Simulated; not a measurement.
# Run report: ZrIr$_{2}$, geometry relaxation (part 1 of 2)

The run: geometry relaxation of ZrIr$_{2}$ (P4₂/mnm, 6 atoms in the cell). Method and program: DFT PBE, scalar-relativistic, plane waves, PAW, no spin polarisation.

The structure was made by swapping elements on the sites of another compound; it need not be a known phase. It belongs to a series of runs on one base structure; here: rutile type (P4_2/mnm, No. 136). Figures and captions count atoms from 1; the log counts them from 0 in places.

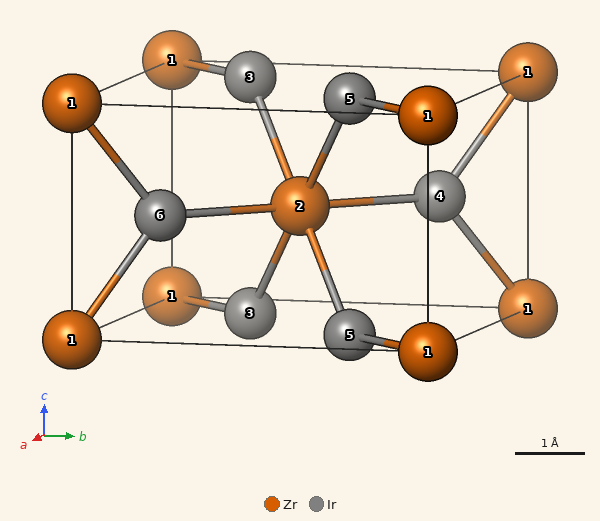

Fig. 1: The starting structure (ball-and-stick view of the cell of the calculation, seen slightly off an axis; atoms are numbered from 1 in the order of the input).

## Input file
```yaml
crystal:
  lattice:
    - [5.4248045395, 0.0, 0.0]
    - [0.0, 5.4248045395, 0.0]
    - [0.0, 0.0, 3.4941220358]
  atoms:
    - { symbol: Zr, position: [0.0, 0.0, 0.0] }
    - { symbol: Zr, position: [0.5, 0.5, 0.5] }
    - { symbol: Ir, position: [0.306, 0.306, 0.0] }
    - { symbol: Ir, position: [0.194, 0.806, 0.5] }
    - { symbol: Ir, position: [0.694, 0.694, 0.0] }
    - { symbol: Ir, position: [0.806, 0.194, 0.5] }
basis:
  ecutwfc: 420
kpoints:
  mp_grid: { grid: [4, 4, 6] }
hamiltonian:
  xc: pbe
scf:
  occupations: { method: gaussian, width: 0.1 }
  lower_state_search: "off"
output:
  forces: true
  stress: true
  eigenvalues: true
relax:
  adjacent_minimum: "off"
  f_tol: 0.04
  max_steps: 70
  cell: { stress_tol: 0.4 }
```

Launch command:
```bash
dft run input.yaml --threads 1 --pin off --max-ram 2560MiB --backend cpu --events-out ev --progress --plain --runs-dir out
```

## Output
```
Engine: dft, aarch64-unknown-linux-gnu
Pseudopotentials: kind: paw
Pseudopotential: Zr, paw, valence charge 12, recommended cutoff 420 eV (normal), Zr.paw
Pseudopotential: Ir, paw, valence charge 17, recommended cutoff 420 eV (normal), Ir.paw
Functional definition: PBE
  parameter kappa = 0.804
  parameter beta = 0.06672455060314922
  exchange = pbe_x(kappa = kappa, mu = beta*pi^2/3)
  correlation = pbe_c(beta = beta)
Crystal: 6 atoms, lattice volume = 102.827 Å³
Basis set: ecut = 420 eV, 1975 PW (Γ), exchange–correlation on 80×80×48 points (8 copies of the dense FFT grid, shifted against one another)
Bands: 56, of which v1, the nominal top of the filled ones, is band 46 counted from 1 (45 counted from 0)
Symmetry: 16 space group operations
Space group: P42/mnm (ITA 136), of the structure as read, at distance tolerance 4.7e-5 Å
k-points: 24 of 96
Non-local potential: Zr, projectors of the file, l = 0: 3, l = 1: 2, l = 2: 2, l = 3: 2
Non-local potential: Ir, projectors of the file, l = 0: 3, l = 1: 2, l = 2: 2, l = 3: 1
PAW form: soft (Blöchl's): semilocal exchange-correlation on the pseudo side does not see the compensation charge
PAW one-centre angular grid: Zr, 590 points (default); XC on 64 Gauss nodes
PAW one-centre angular grid: Ir, 590 points (default); XC on 64 Gauss nodes
Initial density: superposition of atomic densities (neutral atoms: chi_scale 0, normalization atom), corrected by the library's trained network
Initial wavefunctions: pseudopotential atomic-orbital guess
Functional: x = pbe(κ = 0.804, μ = 0.2195149727645171), c = pbe(β = 0.06672455060314922)
SCF iter   1: F=—  HF=-56096.029841 eV  |F-HF|=—  |Δ(HF+E_count)|=         —  Δρ=1.75e-2  dr2=3.52e-1  ethr=1.77e-3  ⟨swp⟩=5.2  Hψ=4535  notcnv=0  defer=11
preconditioner: auto → Kerker (q_TF=auto, 2.678 Å⁻¹)  [metal: Δε(μ)=0.013 eV  Ē_g=10.967 eV  σ=0.100 eV  W_gap=0.07  n_scr=38 (ndim 8)  ℏωp=27.4 eV  f_vac=0.000  D(μ)=3.60/eV (n_scr^D=30)]
SCF iter   2: F=—  HF=-56095.995848 eV  |F-HF|=—  |Δ(HF+E_count)|=   3.40e-2  Δρ=9.04e-3  dr2=9.19e-2  ethr=3.82e-4  ⟨swp⟩=1.0  Hψ=1560  notcnv=0  defer=11
SCF iter   3: F=—  HF=-56095.976578 eV  |F-HF|=—  |Δ(HF+E_count)|=   1.93e-2  Δρ=1.18e-3  dr2=1.16e-3  ethr=9.99e-5  ⟨swp⟩=2.0  Hψ=1819  notcnv=0  defer=11
SCF iter   4: F=—  HF=-56095.976519 eV  |F-HF|=—  |Δ(HF+E_count)|=   5.86e-5  Δρ=2.36e-4  dr2=4.60e-5  ethr=1.26e-6  ⟨swp⟩=2.1  Hψ=1734  notcnv=0  defer=11
SCF iter   5: F=—  HF=-56095.976502 eV  |F-HF|=—  |Δ(HF+E_count)|=   1.76e-5  Δρ=5.24e-5  dr2=3.58e-6  ethr=5.00e-8  ⟨swp⟩=2.3  Hψ=1807  notcnv=0  defer=13
SCF iter   6: F=—  HF=-56095.976502 eV  |F-HF|=—  |Δ(HF+E_count)|=   6.43e-8  Δρ=1.40e-5  dr2=2.99e-7  ethr=3.89e-9  ⟨swp⟩=2.0  Hψ=1743  notcnv=0  defer=13
SCF iter   7: F=-56095.976502 eV  HF=-56095.976502 eV  |F-HF|=1.91e-9  |Δ(HF+E_count)|=   2.00e-8  Δρ=3.61e-6  dr2=1.53e-8  ethr=1.09e-10  ⟨swp⟩=8.9  Hψ=5186  notcnv=0
SCF 1 converged in 7 iterations: F = -56095.976502 eV  dr2 = 1.53e-8
  greatest PAW one-centre occupation: 1.004 electrons in one spin orbital (limit 2), on the Ir atom at site 5 (counted from 0), in its partial waves of l = 1
relax step   1: F+E_penalty+E_count = -56095.97650161 eV  Δ(F+E_penalty+E_count) = +0.000e0 eV  max|allowed force component| = 1.800e0 eV/Å  Δτ_max = 0.0000 Å  P = +64.365 GPa  Ω = 102.827 Å³  (7 SCF iters, dr2 threshold 1.00e-7 eV, accepted)
Crystal: 6 atoms, lattice volume = 115.685 Å³
Basis set: ecut = 420 eV, 2273 PW (Γ), exchange–correlation on 80×80×48 points (8 copies of the dense FFT grid, shifted against one another)
Initial density: handed on by an earlier stage of this run
Initial wavefunctions: those handed on with the density
iter 1 solved again at ethr=5.67e-4 eV; its pass at ethr=3.10e-3 eV (dr2=5.22e-1 eV) is discarded
SCF iter   1: F=—  HF=-56100.030564 eV  |F-HF|=—  |Δ(HF+E_count)|=         —  Δρ=1.37e-2  dr2=5.29e-1  ethr=5.67e-4  ⟨swp⟩=1.0  Hψ=5524  notcnv=0
preconditioner: auto → Kerker (q_TF=auto, 2.626 Å⁻¹)  [metal: Δε(μ)=0.059 eV  Ē_g=5.290 eV  σ=0.100 eV  W_gap=0.32  n_scr=38 (ndim 8)  ℏωp=22.9 eV  f_vac=0.000  D(μ)=4.58/eV (n_scr^D=38)]
SCF iter   2: F=—  HF=-56099.949546 eV  |F-HF|=—  |Δ(HF+E_count)|=   8.10e-2  Δρ=8.06e-3  dr2=2.00e-1  ethr=5.67e-4  ⟨swp⟩=1.0  Hψ=1344  notcnv=0
SCF iter   3: F=—  HF=-56099.897271 eV  |F-HF|=—  |Δ(HF+E_count)|=   5.23e-2  Δρ=1.90e-3  dr2=6.84e-3  ethr=2.18e-4  ⟨swp⟩=2.0  Hψ=2108  notcnv=0
SCF iter   4: F=—  HF=-56099.896333 eV  |F-HF|=—  |Δ(HF+E_count)|=   9.38e-4  Δρ=4.81e-4  dr2=3.95e-4  ethr=7.44e-6  ⟨swp⟩=2.0  Hψ=1839  notcnv=0  defer=1
SCF iter   5: F=—  HF=-56099.896404 eV  |F-HF|=—  |Δ(HF+E_count)|=   7.05e-5  Δρ=1.75e-4  dr2=4.72e-5  ethr=4.30e-7  ⟨swp⟩=2.3  Hψ=1773  notcnv=0  defer=1
SCF iter   6: F=—  HF=-56099.896415 eV  |F-HF|=—  |Δ(HF+E_count)|=   1.08e-5  Δρ=3.82e-5  dr2=1.79e-6  ethr=5.13e-8  ⟨swp⟩=2.0  Hψ=1804  notcnv=0  defer=1
SCF iter   7: F=-56099.896415 eV  HF=-56099.896415 eV  |F-HF|=3.15e-8  |Δ(HF+E_count)|=   4.73e-7  Δρ=1.10e-5  dr2=1.61e-7  ethr=6.52e-10  ⟨swp⟩=6.0  Hψ=4848  notcnv=0
SCF 2 converged in 7 iterations: F = -56099.896415 eV  dr2 = 1.61e-7
[... from here on the iterations of each SCF are left out, up to the last one ...]
relax step   2: F+E_penalty+E_count = -56099.89641523 eV  Δ(F+E_penalty+E_count) = -3.920e0 eV  max|allowed force component| = 5.276e-1 eV/Å  Δτ_max = 0.0303 Å  P = +29.578 GPa  Ω = 115.685 Å³  energy of the carried Pulay correction = -7.868e-3 eV  (7 SCF iters, dr2 threshold 6.00e-7 eV, accepted)
Crystal: 6 atoms, lattice volume = 128.035 Å³
Basis set: ecut = 420 eV, 2505 PW (Γ), exchange–correlation on 80×80×48 points (8 copies of the dense FFT grid, shifted against one another)
preconditioner: auto → Kerker (q_TF=auto, 2.582 Å⁻¹)  [metal: Δε(μ)=0.043 eV  Ē_g=4.738 eV  σ=0.100 eV  W_gap=0.23  n_scr=38 (ndim 8)  ℏωp=21.8 eV  f_vac=0.000  D(μ)=6.09/eV (n_scr^D=62)]
SCF 3 converged in 7 iterations: F = -56101.441280 eV  dr2 = 1.65e-7
relax step   3: F+E_penalty+E_count = -56101.44127995 eV  Δ(F+E_penalty+E_count) = -1.545e0 eV  max|allowed force component| = 5.729e-2 eV/Å  Δτ_max = 0.0022 Å  P = +10.250 GPa  Ω = 128.035 Å³  energy of the carried Pulay correction = -1.461e-2 eV  (7 SCF iters, dr2 threshold 6.00e-7 eV, accepted)
Crystal: 6 atoms, lattice volume = 134.719 Å³
Basis set: ecut = 420 eV, 2681 PW (Γ), exchange–correlation on 80×80×48 points (8 copies of the dense FFT grid, shifted against one another)
preconditioner: auto → Kerker (q_TF=auto, 2.560 Å⁻¹)  [metal: Δε(μ)=0.048 eV  Ē_g=4.437 eV  σ=0.100 eV  W_gap=0.25  n_scr=38 (ndim 8)  ℏωp=21.2 eV  f_vac=0.000  D(μ)=6.98/eV (n_scr^D=62)]
SCF 4 converged in 7 iterations: F = -56101.834850 eV  dr2 = 4.83e-8
relax step   4: F+E_penalty+E_count = -56101.83485039 eV  Δ(F+E_penalty+E_count) = -3.936e-1 eV  max|allowed force component| = 1.642e-1 eV/Å  Δτ_max = 0.0286 Å  P = +2.381 GPa  Ω = 134.719 Å³  energy of the carried Pulay correction = -1.796e-2 eV  (7 SCF iters, dr2 threshold 6.00e-7 eV, accepted)
Crystal: 6 atoms, lattice volume = 137.010 Å³
Basis set: ecut = 420 eV, 2665 PW (Γ), exchange–correlation on 80×80×48 points (8 copies of the dense FFT grid, shifted against one another)
preconditioner: auto → Kerker (q_TF=auto, 2.553 Å⁻¹)  [metal: Δε(μ)=0.018 eV  Ē_g=4.349 eV  σ=0.100 eV  W_gap=0.10  n_scr=38 (ndim 8)  ℏωp=21.0 eV  f_vac=0.000  D(μ)=6.40/eV (n_scr^D=62)]
SCF 5 converged in 6 iterations: F = -56102.064629 eV  dr2 = 3.50e-7
relax step   5: F+E_penalty+E_count = -56102.06462949 eV  Δ(F+E_penalty+E_count) = -2.298e-1 eV  max|allowed force component| = 2.446e-1 eV/Å  Δτ_max = 0.0505 Å  P = -1.500 GPa  Ω = 137.010 Å³  energy of the carried Pulay correction = -1.907e-2 eV  (6 SCF iters, dr2 threshold 6.00e-7 eV, accepted)
Crystal: 6 atoms, lattice volume = 135.744 Å³
Basis set: ecut = 420 eV, 2659 PW (Γ), exchange–correlation on 80×80×48 points (8 copies of the dense FFT grid, shifted against one another)
preconditioner: auto → Kerker (q_TF=auto, 2.557 Å⁻¹)  [metal: Δε(μ)=0.025 eV  Ē_g=4.356 eV  σ=0.100 eV  W_gap=0.14  n_scr=38 (ndim 8)  ℏωp=21.1 eV  f_vac=0.000  D(μ)=7.71/eV (n_scr^D=76)]
SCF 6 converged in 6 iterations: F = -56102.242620 eV  dr2 = 2.06e-7
relax step   6: F+E_penalty+E_count = -56102.24262025 eV  Δ(F+E_penalty+E_count) = -1.780e-1 eV  max|allowed force component| = 1.211e-2 eV/Å  Δτ_max = 0.0680 Å  P = -3.306 GPa  Ω = 135.744 Å³  energy of the carried Pulay correction = -1.846e-2 eV  (6 SCF iters, dr2 threshold 6.00e-7 eV, accepted)
Crystal: 6 atoms, lattice volume = 132.136 Å³
Basis set: ecut = 420 eV, 2571 PW (Γ), exchange–correlation on 80×80×48 points (8 copies of the dense FFT grid, shifted against one another)
preconditioner: auto → Kerker (q_TF=auto, 2.569 Å⁻¹)  [metal: Δε(μ)=0.070 eV  Ē_g=4.460 eV  σ=0.100 eV  W_gap=0.36  n_scr=38 (ndim 8)  ℏωp=21.4 eV  f_vac=0.000  D(μ)=8.24/eV (n_scr^D=84)]
SCF 7 converged in 6 iterations: F = -56102.278324 eV  dr2 = 2.97e-8
relax step   7: F+E_penalty+E_count = -56102.27832438 eV  Δ(F+E_penalty+E_count) = -3.570e-2 eV  max|allowed force component| = 2.337e-1 eV/Å  Δτ_max = 0.0230 Å  P = -0.473 GPa  Ω = 132.136 Å³  energy of the carried Pulay correction = -1.669e-2 eV  (6 SCF iters, dr2 threshold 6.00e-7 eV, accepted)
Crystal: 6 atoms, lattice volume = 131.530 Å³
preconditioner: auto → Kerker (q_TF=auto, 2.571 Å⁻¹)  [metal: Δε(μ)=0.070 eV  Ē_g=4.488 eV  σ=0.100 eV  W_gap=0.36  n_scr=38 (ndim 8)  ℏωp=21.5 eV  f_vac=0.000  D(μ)=7.37/eV (n_scr^D=72)]
SCF 8 converged in 6 iterations: F = -56102.292369 eV  dr2 = 8.52e-9
relax step   8: F+E_penalty+E_count = -56102.29236877 eV  Δ(F+E_penalty+E_count) = -1.404e-2 eV  max|allowed force component| = 5.604e-2 eV/Å  Δτ_max = 0.0157 Å  P = -0.043 GPa  Ω = 131.530 Å³  energy of the carried Pulay correction = -1.639e-2 eV  (6 SCF iters, dr2 threshold 6.00e-7 eV, accepted)
Crystal: 6 atoms, lattice volume = 131.344 Å³
preconditioner: auto → Kerker (q_TF=auto, 2.571 Å⁻¹)  [metal: Δε(μ)=0.082 eV  Ē_g=4.496 eV  σ=0.100 eV  W_gap=0.40  n_scr=38 (ndim 8)  ℏωp=21.5 eV  f_vac=0.000  D(μ)=7.17/eV (n_scr^D=72)]
SCF 9 converged in 6 iterations: F = -56102.293401 eV  dr2 = 9.73e-10
relax step   9: F+E_penalty+E_count = -56102.29340056 eV  Δ(F+E_penalty+E_count) = -1.032e-3 eV  max|allowed force component| = 3.898e-3 eV/Å  Δτ_max = 0.0040 Å  P = -0.110 GPa  Ω = 131.344 Å³  energy of the carried Pulay correction = -1.629e-2 eV  (6 SCF iters, dr2 threshold 1.96e-7 eV, accepted)
Basis set: ecut = 420 eV, 2571 PW (Γ), exchange–correlation on 80×80×60 points (8 copies of the dense FFT grid, shifted against one another)
Initial wavefunctions: pseudopotential atomic-orbital guess (no wavefunctions were taken with the density)
preconditioner: auto → Kerker (q_TF=auto, 2.571 Å⁻¹)  [metal: Δε(μ)=0.083 eV  Ē_g=4.497 eV  σ=0.100 eV  W_gap=0.40  n_scr=38 (ndim 8)  ℏωp=21.5 eV  f_vac=0.000  D(μ)=7.18/eV (n_scr^D=72)]
SCF 10 converged in 6 iterations: F = -56102.638221 eV  dr2 = 3.27e-9
relax step  10: F+E_penalty+E_count = -56102.63822145 eV  Δ(F+E_penalty+E_count) = -3.448e-1 eV  max|allowed force component| = 1.722e-2 eV/Å  Δτ_max = 0.0000 Å  P = +3.483 GPa  Ω = 131.344 Å³  stress off target by 9.16e0 GPa  SCF on the basis re-selected at this cell (its energy is not comparable with the rows above)  (6 SCF iters)
basis re-selected at this cell: Δ(F+E_penalty+E_count) = -3.448e-1 eV, ΔP = +3.592 GPa vs the last step (what re-selecting the basis moved, of the pressure what is left beyond the Pulay correction that the steps carried, after the strain that the cell walked since its last selection, with what the two solves' SCF thresholds leave and, on support functions, any second-order correction that the steps lacked; it is no measure of the basis error at this ecutwfc). The dense FFT grid was sized anew with the basis: this SCF ran on 40×40×30 points, the steps before it on 40×40×24, so part of this shift can come from that change (see relax.cell in the input reference). This SCF's stress stands 9.16e0 GPa from its target on what of the cell is left free (relax.cell.stress_tol is 4.00e-1 GPa) and its largest allowed force component is 1.72e-2 eV/Å (relax.f_tol is 4.00e-2 eV/Å): not within both, so this SCF does not close the relaxation
Crystal: 6 atoms, lattice volume = 131.807 Å³
Basis set: ecut = 420 eV, 2587 PW (Γ), exchange–correlation on 80×80×60 points (8 copies of the dense FFT grid, shifted against one another)
preconditioner: auto → Kerker (q_TF=auto, 2.570 Å⁻¹)  [metal: Δε(μ)=0.042 eV  Ē_g=4.456 eV  σ=0.100 eV  W_gap=0.23  n_scr=30 (ndim 8)  ℏωp=21.5 eV  f_vac=0.000  D(μ)=8.61/eV (n_scr^D=84)]
SCF 11 converged in 6 iterations: F = -56102.851875 eV  dr2 = 1.66e-7
relax step  11: F+E_penalty+E_count = -56102.85187475 eV  Δ(F+E_penalty+E_count) = -2.137e-1 eV  max|allowed force component| = 1.718e-2 eV/Å  Δτ_max = 0.0227 Å  P = +1.998 GPa  Ω = 131.807 Å³  energy of the carried Pulay correction = -1.043e-4 eV  (6 SCF iters, dr2 threshold 6.00e-7 eV, accepted)
Crystal: 6 atoms, lattice volume = 132.049 Å³
Basis set: ecut = 420 eV, 2575 PW (Γ), exchange–correlation on 80×80×60 points (8 copies of the dense FFT grid, shifted against one another)
preconditioner: auto → Kerker (q_TF=auto, 2.569 Å⁻¹)  [metal: Δε(μ)=0.008 eV  Ē_g=4.421 eV  σ=0.100 eV  W_gap=0.04  n_scr=30 (ndim 8)  ℏωp=21.4 eV  f_vac=0.000  D(μ)=9.57/eV (n_scr^D=104)]
SCF 12 converged in 6 iterations: F = -56102.966362 eV  dr2 = 1.89e-7
relax step  12: F+E_penalty+E_count = -56102.96636176 eV  Δ(F+E_penalty+E_count) = -1.145e-1 eV  max|allowed force component| = 8.231e-2 eV/Å  Δτ_max = 0.0185 Å  P = +0.942 GPa  Ω = 132.049 Å³  energy of the carried Pulay correction = -1.394e-4 eV  (6 SCF iters, dr2 threshold 6.00e-7 eV, accepted)
Crystal: 6 atoms, lattice volume = 132.825 Å³
Basis set: ecut = 420 eV, 2601 PW (Γ), exchange–correlation on 80×80×60 points (8 copies of the dense FFT grid, shifted against one another)
preconditioner: auto → Kerker (q_TF=auto, 2.566 Å⁻¹)  [metal: Δε(μ)=0.002 eV  Ē_g=4.385 eV  σ=0.100 eV  W_gap=0.01  n_scr=30 (ndim 8)  ℏωp=21.4 eV  f_vac=0.000  D(μ)=9.24/eV (n_scr^D=92)]
SCF 13 converged in 6 iterations: F = -56102.980227 eV  dr2 = 5.96e-8
relax step  13: F+E_penalty+E_count = -56102.98022656 eV  Δ(F+E_penalty+E_count) = -1.386e-2 eV  max|allowed force component| = 1.709e-2 eV/Å  Δτ_max = 0.0001 Å  P = -0.246 GPa  Ω = 132.825 Å³  energy of the carried Pulay correction = -3.690e-4 eV  (6 SCF iters, dr2 threshold 6.00e-7 eV, accepted)
Crystal: 6 atoms, lattice volume = 132.612 Å³
Basis set: ecut = 420 eV, 2583 PW (Γ), exchange–correlation on 80×80×60 points (8 copies of the dense FFT grid, shifted against one another)
preconditioner: auto → Kerker (q_TF=auto, 2.567 Å⁻¹)  [metal: Δε(μ)=0.038 eV  Ē_g=4.375 eV  σ=0.100 eV  W_gap=0.21  n_scr=30 (ndim 8)  ℏωp=21.4 eV  f_vac=0.000  D(μ)=9.23/eV (n_scr^D=84)]
SCF 14 converged in 6 iterations: F = -56102.981106 eV  dr2 = 2.56e-9
relax step  14: F+E_penalty+E_count = -56102.98110593 eV  Δ(F+E_penalty+E_count) = -8.794e-4 eV  max|allowed force component| = 1.191e-3 eV/Å  Δτ_max = 0.0001 Å  P = +0.020 GPa  Ω = 132.612 Å³  energy of the carried Pulay correction = -3.024e-4 eV  (6 SCF iters, dr2 threshold 6.00e-7 eV, accepted)
Basis set: ecut = 420 eV, 2583 PW (Γ), exchange–correlation on 72×72×64 points (8 copies of the dense FFT grid, shifted against one another)
iter 1 solved again at ethr=4.68e-7 eV; its pass at ethr=3.10e-3 eV (dr2=4.31e-4 eV) is discarded
SCF iter   1: F=—  HF=-56102.982712 eV  |F-HF|=—  |Δ(HF+E_count)|=         —  Δρ=4.83e-4  dr2=1.57e-5  ethr=4.68e-7  ⟨swp⟩=3.0  Hψ=7218  notcnv=0
preconditioner: auto → Kerker (q_TF=auto, 2.567 Å⁻¹)  [metal: Δε(μ)=0.038 eV  Ē_g=4.376 eV  σ=0.100 eV  W_gap=0.20  n_scr=30 (ndim 8)  ℏωp=21.4 eV  f_vac=0.000  D(μ)=9.24/eV (n_scr^D=92)]
SCF iter   2: F=—  HF=-56102.983561 eV  |F-HF|=—  |Δ(HF+E_count)|=   8.49e-4  Δρ=2.48e-4  dr2=3.99e-6  ethr=1.71e-8  ⟨swp⟩=2.7  Hψ=2356  notcnv=0
SCF iter   3: F=—  HF=-56102.983847 eV  |F-HF|=—  |Δ(HF+E_count)|=   2.85e-4  Δρ=1.09e-5  dr2=2.06e-8  ethr=4.34e-9  ⟨swp⟩=2.4  Hψ=2259  notcnv=0
iter 4 did not close the SCF: its close was put off for the readings that it lacked (scf_convergence_deferred on its scf_iter line)
SCF iter   4: F=-56102.983847 eV  HF=-56102.983847 eV  |F-HF|=2.33e-9  |Δ(HF+E_count)|=   2.87e-7  Δρ=1.46e-6  dr2=1.24e-9  ethr=2.23e-11  ⟨swp⟩=2.0  Hψ=2204  notcnv=0
iter 5 did not close the SCF: its close was put off for the readings that it lacked (scf_convergence_deferred on its scf_iter line)
SCF iter   5: F=-56102.983847 eV  HF=-56102.983847 eV  |F-HF|=1.46e-11  |Δ(HF+E_count)|=   2.57e-9  Δρ=2.88e-7  dr2=1.06e-10  ethr=1.35e-12  ⟨swp⟩=2.3  Hψ=2007  notcnv=0
SCF iter   6: F=-56102.983847 eV  HF=-56102.983847 eV  |F-HF|=7.28e-12  |Δ(HF+E_count)|=    0.00e0  Δρ=7.02e-8  dr2=9.58e-12  ethr=1.00e-12  ⟨swp⟩=1.3  Hψ=2884  notcnv=0
SCF 15 converged in 6 iterations: F = -56102.983847 eV  dr2 = 9.58e-12
relax step  15: F+E_penalty+E_count = -56102.98384690 eV  Δ(F+E_penalty+E_count) = -2.741e-3 eV  max|allowed force component| = 1.358e-3 eV/Å  Δτ_max = 0.0000 Å  P = +0.090 GPa  Ω = 132.612 Å³  stress off target by 1.92e-1 GPa  SCF on the basis re-selected at this cell (its energy is not comparable with the rows above)  (6 SCF iters)
```

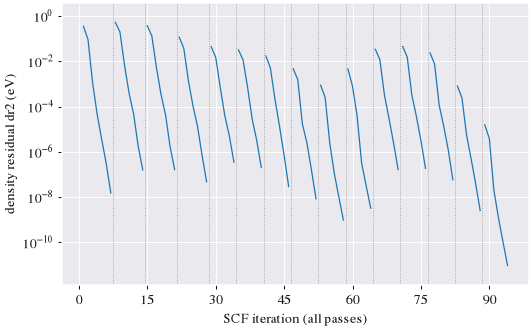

Fig. 2: Convergence of the self-consistent field: density residual dr2 against the SCF iteration. The dotted lines part the SCF passes of the relaxation: geometry steps, rejected trials and re-solves on a re-selected basis. The 15 passes take 6 to 7 iterations each, 94 in all.

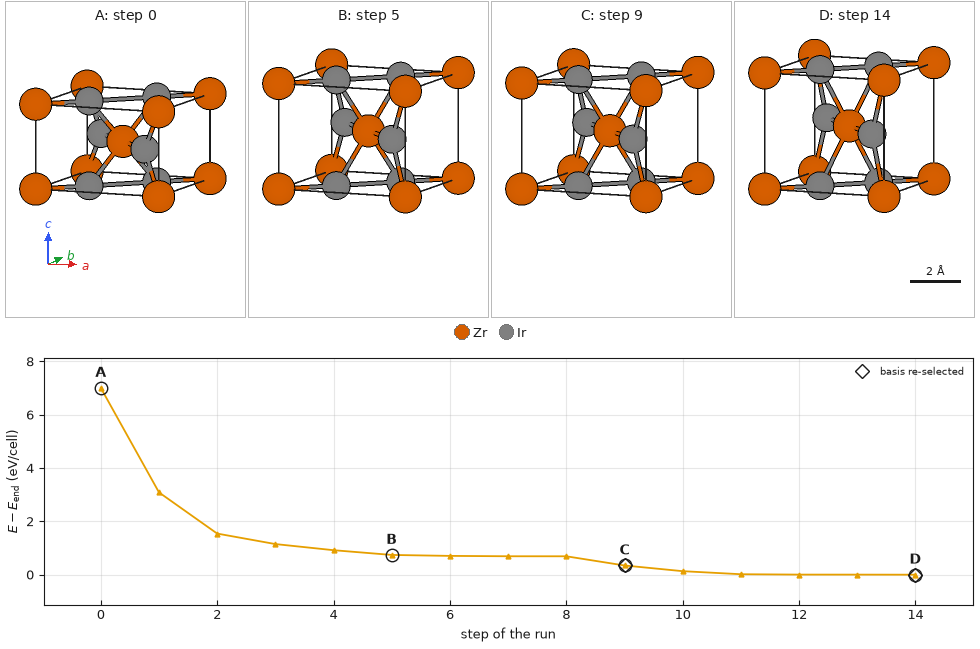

Fig. 3: Frames of the relaxation (ball-and-stick view of the cell of the calculation, seen slightly off an axis) above the curves, on which the letters mark them (the first geometry is step 0 here and step 1 in the log).

The PBE cell relaxation behind this (6 atoms in its input) took 2.7 min of wall time on one thread of Arm Neoverse V1, with a peak memory of 0.47 GiB. The host was shared, and the program was a development build.
